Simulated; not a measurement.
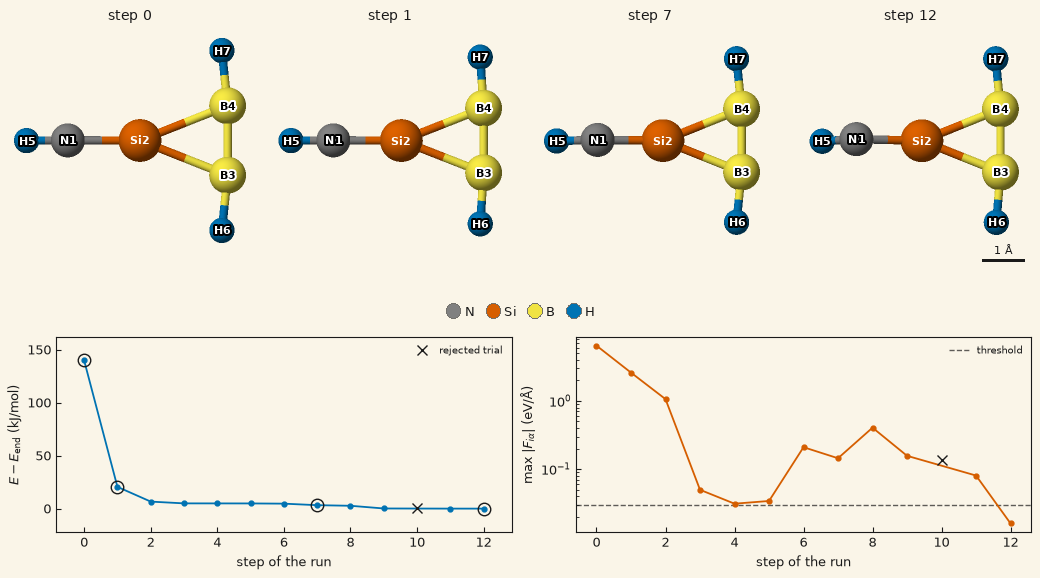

Frames of a relaxation of B2SiNH3, marked on the history of the run. A ball-and-stick model, seen face on.

The calculation used RKS PBE-D4/def2-SVP. Settings: force threshold 0.03 eV/Å; at most 250 steps.

Q: What happens along the run?

A: The largest move after the best rigid fit is that of H5, 0.45 Å. Largest moves by element: H 0.45 Å, N 0.38 Å, B 0.19 Å, Si 0.05 Å. Among the contacts that change: Si2–B3 2.245 → 2.015 Å, B3–B4 1.659 → 1.507 Å, B3–H6 1.327 → 1.205 Å, N1–Si2 1.719 → 1.604 Å. Among the angles between lasting bonds that change: Si2–N1–H5 175.9° → 129.6°, N1–Si2–B4 158.3° → 154.3°, N1–Si2–B3 158.3° → 155.2°. Over 11 accepted moves (12 points after the start) the energy falls by 139.8 kJ/mol. The largest force component goes from 6.5 to 0.016 eV/Å. The line search rejected the trial step at point 10 of the run, counted from 0. The run took 15 s on 2 threads of Arm Neoverse V1, on a shared host. From step 0 to 1: H atoms move most (0.16 Å), energy −119.3 kJ/mol. From step 1 to 7: N1 moves most (0.17 Å), energy −17.3 kJ/mol. From step 7 to 12: H5 moves most (0.20 Å), energy −3.25 kJ/mol.
